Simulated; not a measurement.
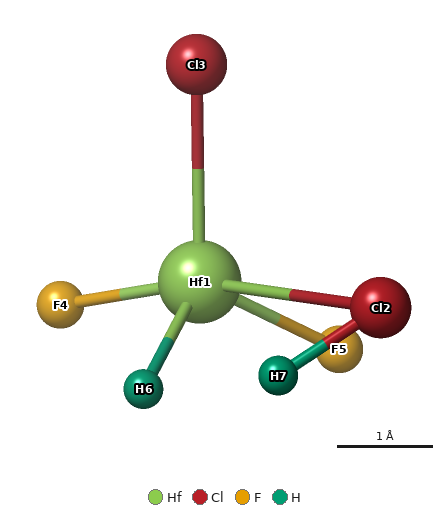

Fig. 1: The structure as given in the input (ball-and-stick view, seen at a tilt; atoms are numbered from 1 in the order of the input). Sticks mark near contacts. Bond lengths as drawn: Cl–H 1.31 Å, Cl–Hf 2.35 to 2.93 Å, F–Hf 1.89 to 1.90 Å and H–Hf 1.87 Å.

## HfH2Cl2F2: molecular dynamics (part 1 of 3)

HfH2Cl2F2, computed with RKS PBE0-D4/def2-SVP.

It belongs to a series of runs on one base structure; here: dynamics from the highest image of the converged band. Figures and captions count atoms from 1; the log counts them from 0 in places.

**Input**
```yaml
crystal:
  periodic: [false, false, false]
  atoms:
    - { symbol: Hf, position_ang: [0.153261, 0.40371, -0.237315] }
    - { symbol: Cl, position_ang: [0.960872, -0.261193, 2.504315] }
    - { symbol: Cl, position_ang: [2.266669, -0.422746, -0.861005] }
    - { symbol: F, position_ang: [-0.49186, 1.307007, -1.767349] }
    - { symbol: F, position_ang: [-1.244254, -0.811681, 0.186993] }
    - { symbol: H, position_ang: [0.211467, 1.878223, 0.903342] }
    - { symbol: H, position_ang: [0.718544, 1.018581, 2.37152] }
basis:
  gaussian: { orbitals: def2-SVP }
hamiltonian:
  xc: pbe0
  dispersion: d4
md:
  timestep: 0.5
  n_steps: 192
  ensemble: nve
  temperature: 100.0
  initial_velocities: maxwell_boltzmann
  seed: 3642
```

Machine: 2 threads of Arm Neoverse V2, 24 GiB of memory available, shared host.

Launched with:
```bash
dft run input.yaml --threads 2 --pin off --max-ram 3072MiB --backend cpu --events-out ev --progress --plain --runs-dir out
```

**Output**
```
Engine: dft, aarch64-unknown-linux-gnu
Functional definition: PBE0
  parameter a = 0.25
  parameter kappa = 0.804
  parameter beta = 0.06672455060314922
  exchange = (1 - a)*pbe_x(kappa = kappa, mu = beta*pi^2/3) + a*exact_x
  correlation = pbe_c(beta = beta)
1073 factors; integrals over basis functions are off by at most 4.1e-4 eV
mean field evaluation 1: about -31794.9298 eV, gradient 4.8e1 eV
mean field evaluation 2: about -31776.5079 eV, gradient 1.2e2 eV
mean field evaluation 4: about -31798.9866 eV, gradient 2.5e0 eV
mean field evaluation 8: about -31799.0426 eV, gradient 4.7e-2 eV
mean field evaluation 16: about -31799.0426 eV, gradient 2.0e-5 eV
mean field -31799.04263613 eV, -1168.5932627124 hartree, gradient 2.0e-5 eV, S^2 0.000000; 0 other end points of the search recorded, 0 dependent functions left out
the calculation of the forces begins
reference -31799.04269236 eV, -1168.5932647788 hartree; 33, 33 occupied and 73, 73 virtual orbitals, 1073 factors
md step     0: t =     0.00 fs  T =   100.0 K  F+E_penalty+E_count = -31799.18759876 eV  E_kin = 0.064630 eV  conserved = -31799.12296876 eV  (27 SCF iters)
these checks for a lower state are left out or cut short: starts, cluster_reference, orbital_swaps, neighbouring_geometries, increment
1073 factors; integrals over basis functions are off by at most 3.9e-4 eV
mean field -31799.04248913 eV, -1168.5932573104 hartree, gradient 1.4e-5 eV, S^2 0.000000; 0 other end points of the search recorded, 0 dependent functions left out
the calculation of the forces begins
reference -31799.04254537 eV, -1168.5932593771 hartree; 33, 33 occupied and 73, 73 virtual orbitals, 1073 factors
md step     1: t =     0.50 fs  T =    99.7 K  F+E_penalty+E_count = -31799.18741877 eV  E_kin = 0.064452 eV  conserved = -31799.12296686 eV  (33 SCF iters)
[... from here on the SCF iterations and repeated set-up lines of each step are left out, up to the last step ...]
md step     2: t =     1.00 fs  T =    99.1 K  F+E_penalty+E_count = -31799.18702147 eV  E_kin = 0.064058 eV  conserved = -31799.12296390 eV  (34 SCF iters)
md step     3: t =     1.50 fs  T =    98.2 K  F+E_penalty+E_count = -31799.18645089 eV  E_kin = 0.063490 eV  conserved = -31799.12296076 eV  (34 SCF iters)
md step     4: t =     2.00 fs  T =    97.2 K  F+E_penalty+E_count = -31799.18575544 eV  E_kin = 0.062797 eV  conserved = -31799.12295808 eV  (34 SCF iters)
md step     5: t =     2.50 fs  T =    96.0 K  F+E_penalty+E_count = -31799.18497680 eV  E_kin = 0.062020 eV  conserved = -31799.12295641 eV  (34 SCF iters)
md step     6: t =     3.00 fs  T =    94.7 K  F+E_penalty+E_count = -31799.18414077 eV  E_kin = 0.061185 eV  conserved = -31799.12295606 eV  (34 SCF iters)
md step     7: t =     3.50 fs  T =    93.3 K  F+E_penalty+E_count = -31799.18325281 eV  E_kin = 0.060296 eV  conserved = -31799.12295688 eV  (34 SCF iters)
md step     8: t =     4.00 fs  T =    91.8 K  F+E_penalty+E_count = -31799.18230010 eV  E_kin = 0.059342 eV  conserved = -31799.12295840 eV  (34 SCF iters)
md step     9: t =     4.50 fs  T =    90.2 K  F+E_penalty+E_count = -31799.18125909 eV  E_kin = 0.058299 eV  conserved = -31799.12295991 eV  (34 SCF iters)
md step    10: t =     5.00 fs  T =    88.4 K  F+E_penalty+E_count = -31799.18010651 eV  E_kin = 0.057146 eV  conserved = -31799.12296071 eV  (34 SCF iters)
md step    11: t =     5.50 fs  T =    86.4 K  F+E_penalty+E_count = -31799.17883038 eV  E_kin = 0.055870 eV  conserved = -31799.12296029 eV  (34 SCF iters)
md step    12: t =     6.00 fs  T =    84.3 K  F+E_penalty+E_count = -31799.17743792 eV  E_kin = 0.054479 eV  conserved = -31799.12295848 eV  (34 SCF iters)
md step    13: t =     6.50 fs  T =    82.0 K  F+E_penalty+E_count = -31799.17595831 eV  E_kin = 0.053003 eV  conserved = -31799.12295547 eV  (34 SCF iters)
md step    14: t =     7.00 fs  T =    79.7 K  F+E_penalty+E_count = -31799.17443951 eV  E_kin = 0.051488 eV  conserved = -31799.12295177 eV  (34 SCF iters)
md step    15: t =     7.50 fs  T =    77.4 K  F+E_penalty+E_count = -31799.17294033 eV  E_kin = 0.049992 eV  conserved = -31799.12294805 eV  (34 SCF iters)
md step    16: t =     8.00 fs  T =    75.2 K  F+E_penalty+E_count = -31799.17151946 eV  E_kin = 0.048575 eV  conserved = -31799.12294483 eV  (28 SCF iters)
md step    17: t =     8.50 fs  T =    73.2 K  F+E_penalty+E_count = -31799.17022544 eV  E_kin = 0.047282 eV  conserved = -31799.12294299 eV  (33 SCF iters)
md step    18: t =     9.00 fs  T =    71.4 K  F+E_penalty+E_count = -31799.16908717 eV  E_kin = 0.046145 eV  conserved = -31799.12294253 eV  (34 SCF iters)
md step    19: t =     9.50 fs  T =    69.9 K  F+E_penalty+E_count = -31799.16811105 eV  E_kin = 0.045168 eV  conserved = -31799.12294349 eV  (34 SCF iters)
md step    20: t =    10.00 fs  T =    68.6 K  F+E_penalty+E_count = -31799.16728194 eV  E_kin = 0.044337 eV  conserved = -31799.12294537 eV  (34 SCF iters)
md step    21: t =    10.50 fs  T =    67.5 K  F+E_penalty+E_count = -31799.16657004 eV  E_kin = 0.043623 eV  conserved = -31799.12294754 eV  (25 SCF iters)
md step    22: t =    11.00 fs  T =    66.5 K  F+E_penalty+E_count = -31799.16594120 eV  E_kin = 0.042992 eV  conserved = -31799.12294929 eV  (26 SCF iters)
md step    23: t =    11.50 fs  T =    65.6 K  F+E_penalty+E_count = -31799.16536824 eV  E_kin = 0.042418 eV  conserved = -31799.12294995 eV  (25 SCF iters)
md step    24: t =    12.00 fs  T =    64.8 K  F+E_penalty+E_count = -31799.16484093 eV  E_kin = 0.041892 eV  conserved = -31799.12294920 eV  (25 SCF iters)
md step    25: t =    12.50 fs  T =    64.1 K  F+E_penalty+E_count = -31799.16437098 eV  E_kin = 0.041424 eV  conserved = -31799.12294713 eV  (26 SCF iters)
md step    26: t =    13.00 fs  T =    63.5 K  F+E_penalty+E_count = -31799.16399073 eV  E_kin = 0.041046 eV  conserved = -31799.12294424 eV  (24 SCF iters)
md step    27: t =    13.50 fs  T =    63.1 K  F+E_penalty+E_count = -31799.16374538 eV  E_kin = 0.040804 eV  conserved = -31799.12294132 eV  (24 SCF iters)
md step    28: t =    14.00 fs  T =    63.0 K  F+E_penalty+E_count = -31799.16368041 eV  E_kin = 0.040741 eV  conserved = -31799.12293926 eV  (24 SCF iters)
md step    29: t =    14.50 fs  T =    63.3 K  F+E_penalty+E_count = -31799.16382789 eV  E_kin = 0.040889 eV  conserved = -31799.12293872 eV  (25 SCF iters)
md step    30: t =    15.00 fs  T =    63.8 K  F+E_penalty+E_count = -31799.16419595 eV  E_kin = 0.041256 eV  conserved = -31799.12293999 eV  (25 SCF iters)
md step    31: t =    15.50 fs  T =    64.7 K  F+E_penalty+E_count = -31799.16476457 eV  E_kin = 0.041822 eV  conserved = -31799.12294283 eV  (25 SCF iters)
md step    32: t =    16.00 fs  T =    65.8 K  F+E_penalty+E_count = -31799.16548952 eV  E_kin = 0.042543 eV  conserved = -31799.12294654 eV  (25 SCF iters)
md step    33: t =    16.50 fs  T =    67.1 K  F+E_penalty+E_count = -31799.16631305 eV  E_kin = 0.043363 eV  conserved = -31799.12295021 eV  (25 SCF iters)
md step    34: t =    17.00 fs  T =    68.4 K  F+E_penalty+E_count = -31799.16717828 eV  E_kin = 0.044225 eV  conserved = -31799.12295296 eV  (25 SCF iters)
md step    35: t =    17.50 fs  T =    69.8 K  F+E_penalty+E_count = -31799.16804269 eV  E_kin = 0.045088 eV  conserved = -31799.12295424 eV  (25 SCF iters)
md step    36: t =    18.00 fs  T =    71.1 K  F+E_penalty+E_count = -31799.16888706 eV  E_kin = 0.045933 eV  conserved = -31799.12295391 eV  (26 SCF iters)
md step    37: t =    18.50 fs  T =    72.4 K  F+E_penalty+E_count = -31799.16971739 eV  E_kin = 0.046765 eV  conserved = -31799.12295232 eV  (28 SCF iters)
md step    38: t =    19.00 fs  T =    73.7 K  F+E_penalty+E_count = -31799.17055959 eV  E_kin = 0.047609 eV  conserved = -31799.12295013 eV  (26 SCF iters)
md step    39: t =    19.50 fs  T =    75.0 K  F+E_penalty+E_count = -31799.17144881 eV  E_kin = 0.048501 eV  conserved = -31799.12294818 eV  (25 SCF iters)
md step    40: t =    20.00 fs  T =    76.5 K  F+E_penalty+E_count = -31799.17241645 eV  E_kin = 0.049469 eV  conserved = -31799.12294719 eV  (25 SCF iters)
md step    41: t =    20.50 fs  T =    78.2 K  F+E_penalty+E_count = -31799.17347834 eV  E_kin = 0.050531 eV  conserved = -31799.12294765 eV  (25 SCF iters)
md step    42: t =    21.00 fs  T =    80.0 K  F+E_penalty+E_count = -31799.17462712 eV  E_kin = 0.051677 eV  conserved = -31799.12294965 eV  (34 SCF iters)
md step    43: t =    21.50 fs  T =    81.8 K  F+E_penalty+E_count = -31799.17583076 eV  E_kin = 0.052878 eV  conserved = -31799.12295287 eV  (34 SCF iters)
md step    44: t =    22.00 fs  T =    83.7 K  F+E_penalty+E_count = -31799.17703771 eV  E_kin = 0.054081 eV  conserved = -31799.12295663 eV  (34 SCF iters)
md step    45: t =    22.50 fs  T =    85.5 K  F+E_penalty+E_count = -31799.17818762 eV  E_kin = 0.055228 eV  conserved = -31799.12296006 eV  (34 SCF iters)
md step    46: t =    23.00 fs  T =    87.1 K  F+E_penalty+E_count = -31799.17922493 eV  E_kin = 0.056263 eV  conserved = -31799.12296236 eV  (33 SCF iters)
md step    47: t =    23.50 fs  T =    88.4 K  F+E_penalty+E_count = -31799.18011180 eV  E_kin = 0.057149 eV  conserved = -31799.12296297 eV  (34 SCF iters)
md step    48: t =    24.00 fs  T =    89.5 K  F+E_penalty+E_count = -31799.18083690 eV  E_kin = 0.057875 eV  conserved = -31799.12296179 eV  (34 SCF iters)
md step    49: t =    24.50 fs  T =    90.4 K  F+E_penalty+E_count = -31799.18141698 eV  E_kin = 0.058458 eV  conserved = -31799.12295922 eV  (34 SCF iters)
md step    50: t =    25.00 fs  T =    91.2 K  F+E_penalty+E_count = -31799.18189046 eV  E_kin = 0.058934 eV  conserved = -31799.12295613 eV  (34 SCF iters)
md step    51: t =    25.50 fs  T =    91.8 K  F+E_penalty+E_count = -31799.18230433 eV  E_kin = 0.059351 eV  conserved = -31799.12295348 eV  (34 SCF iters)
md step    52: t =    26.00 fs  T =    92.4 K  F+E_penalty+E_count = -31799.18269848 eV  E_kin = 0.059746 eV  conserved = -31799.12295223 eV  (33 SCF iters)
md step    53: t =    26.50 fs  T =    93.1 K  F+E_penalty+E_count = -31799.18309187 eV  E_kin = 0.060139 eV  conserved = -31799.12295279 eV  (34 SCF iters)
md step    54: t =    27.00 fs  T =    93.6 K  F+E_penalty+E_count = -31799.18347577 eV  E_kin = 0.060521 eV  conserved = -31799.12295504 eV  (34 SCF iters)
md step    55: t =    27.50 fs  T =    94.2 K  F+E_penalty+E_count = -31799.18381586 eV  E_kin = 0.060858 eV  conserved = -31799.12295828 eV  (29 SCF iters)
md step    56: t =    28.00 fs  T =    94.5 K  F+E_penalty+E_count = -31799.18406309 eV  E_kin = 0.061102 eV  conserved = -31799.12296150 eV  (33 SCF iters)
md step    57: t =    28.50 fs  T =    94.7 K  F+E_penalty+E_count = -31799.18416930 eV  E_kin = 0.061206 eV  conserved = -31799.12296369 eV  (34 SCF iters)
md step    58: t =    29.00 fs  T =    94.6 K  F+E_penalty+E_count = -31799.18410283 eV  E_kin = 0.061139 eV  conserved = -31799.12296418 eV  (33 SCF iters)
md step    59: t =    29.50 fs  T =    94.2 K  F+E_penalty+E_count = -31799.18385910 eV  E_kin = 0.060896 eV  conserved = -31799.12296277 eV  (34 SCF iters)
md step    60: t =    30.00 fs  T =    93.6 K  F+E_penalty+E_count = -31799.18346322 eV  E_kin = 0.060503 eV  conserved = -31799.12295984 eV  (34 SCF iters)
md step    61: t =    30.50 fs  T =    92.8 K  F+E_penalty+E_count = -31799.18296407 eV  E_kin = 0.060008 eV  conserved = -31799.12295616 eV  (34 SCF iters)
md step    62: t =    31.00 fs  T =    92.0 K  F+E_penalty+E_count = -31799.18242189 eV  E_kin = 0.059469 eV  conserved = -31799.12295270 eV  (34 SCF iters)
md step    63: t =    31.50 fs  T =    91.2 K  F+E_penalty+E_count = -31799.18189301 eV  E_kin = 0.058943 eV  conserved = -31799.12295032 eV  (34 SCF iters)
md step    64: t =    32.00 fs  T =    90.5 K  F+E_penalty+E_count = -31799.18141602 eV  E_kin = 0.058466 eV  conserved = -31799.12294959 eV  (34 SCF iters)
md step    65: t =    32.50 fs  T =    89.8 K  F+E_penalty+E_count = -31799.18100291 eV  E_kin = 0.058052 eV  conserved = -31799.12295058 eV  (34 SCF iters)
md step    66: t =    33.00 fs  T =    89.3 K  F+E_penalty+E_count = -31799.18063756 eV  E_kin = 0.057685 eV  conserved = -31799.12295289 eV  (34 SCF iters)
md step    67: t =    33.50 fs  T =    88.7 K  F+E_penalty+E_count = -31799.18028211 eV  E_kin = 0.057326 eV  conserved = -31799.12295577 eV  (34 SCF iters)
md step    68: t =    34.00 fs  T =    88.1 K  F+E_penalty+E_count = -31799.17988926 eV  E_kin = 0.056931 eV  conserved = -31799.12295824 eV  (34 SCF iters)
md step    69: t =    34.50 fs  T =    87.4 K  F+E_penalty+E_count = -31799.17941784 eV  E_kin = 0.056458 eV  conserved = -31799.12295940 eV  (34 SCF iters)
md step    70: t =    35.00 fs  T =    86.5 K  F+E_penalty+E_count = -31799.17884683 eV  E_kin = 0.055888 eV  conserved = -31799.12295873 eV  (25 SCF iters)
md step    71: t =    35.50 fs  T =    85.5 K  F+E_penalty+E_count = -31799.17818387 eV  E_kin = 0.055228 eV  conserved = -31799.12295624 eV  (25 SCF iters)
md step    72: t =    36.00 fs  T =    84.3 K  F+E_penalty+E_count = -31799.17746515 eV  E_kin = 0.054513 eV  conserved = -31799.12295253 eV  (25 SCF iters)
md step    73: t =    36.50 fs  T =    83.2 K  F+E_penalty+E_count = -31799.17674642 eV  E_kin = 0.053798 eV  conserved = -31799.12294880 eV  (25 SCF iters)
md step    74: t =    37.00 fs  T =    82.2 K  F+E_penalty+E_count = -31799.17608652 eV  E_kin = 0.053141 eV  conserved = -31799.12294583 eV  (29 SCF iters)
md step    75: t =    37.50 fs  T =    81.4 K  F+E_penalty+E_count = -31799.17553088 eV  E_kin = 0.052586 eV  conserved = -31799.12294467 eV  (25 SCF iters)
md step    76: t =    38.00 fs  T =    80.7 K  F+E_penalty+E_count = -31799.17509742 eV  E_kin = 0.052152 eV  conserved = -31799.12294564 eV  (25 SCF iters)
md step    77: t =    38.50 fs  T =    80.2 K  F+E_penalty+E_count = -31799.17477201 eV  E_kin = 0.051824 eV  conserved = -31799.12294835 eV  (26 SCF iters)
md step    78: t =    39.00 fs  T =    79.8 K  F+E_penalty+E_count = -31799.17451429 eV  E_kin = 0.051562 eV  conserved = -31799.12295187 eV  (25 SCF iters)
md step    79: t =    39.50 fs  T =    79.4 K  F+E_penalty+E_count = -31799.17427187 eV  E_kin = 0.051317 eV  conserved = -31799.12295506 eV  (25 SCF iters)
md step    80: t =    40.00 fs  T =    79.0 K  F+E_penalty+E_count = -31799.17399825 eV  E_kin = 0.051041 eV  conserved = -31799.12295690 eV  (25 SCF iters)
md step    81: t =    40.50 fs  T =    78.5 K  F+E_penalty+E_count = -31799.17366837 eV  E_kin = 0.050712 eV  conserved = -31799.12295683 eV  (25 SCF iters)
md step    82: t =    41.00 fs  T =    77.9 K  F+E_penalty+E_count = -31799.17328696 eV  E_kin = 0.050332 eV  conserved = -31799.12295493 eV  (26 SCF iters)
md step    83: t =    41.50 fs  T =    77.3 K  F+E_penalty+E_count = -31799.17288754 eV  E_kin = 0.049936 eV  conserved = -31799.12295179 eV  (26 SCF iters)
md step    84: t =    42.00 fs  T =    76.7 K  F+E_penalty+E_count = -31799.17252255 eV  E_kin = 0.049574 eV  conserved = -31799.12294839 eV  (26 SCF iters)
md step    85: t =    42.50 fs  T =    76.3 K  F+E_penalty+E_count = -31799.17224802 eV  E_kin = 0.049302 eV  conserved = -31799.12294574 eV  (26 SCF iters)
md step    86: t =    43.00 fs  T =    76.1 K  F+E_penalty+E_count = -31799.17210733 eV  E_kin = 0.049163 eV  conserved = -31799.12294465 eV  (27 SCF iters)
md step    87: t =    43.50 fs  T =    76.1 K  F+E_penalty+E_count = -31799.17211841 eV  E_kin = 0.049173 eV  conserved = -31799.12294547 eV  (26 SCF iters)
```

Time and hardware: the PBE0-D4/def2-SVP dynamics run behind this (7 atoms in its input) took 9.4 min on 2 threads of Arm Neoverse V2. The machine was shared with other jobs. The program was a development build.
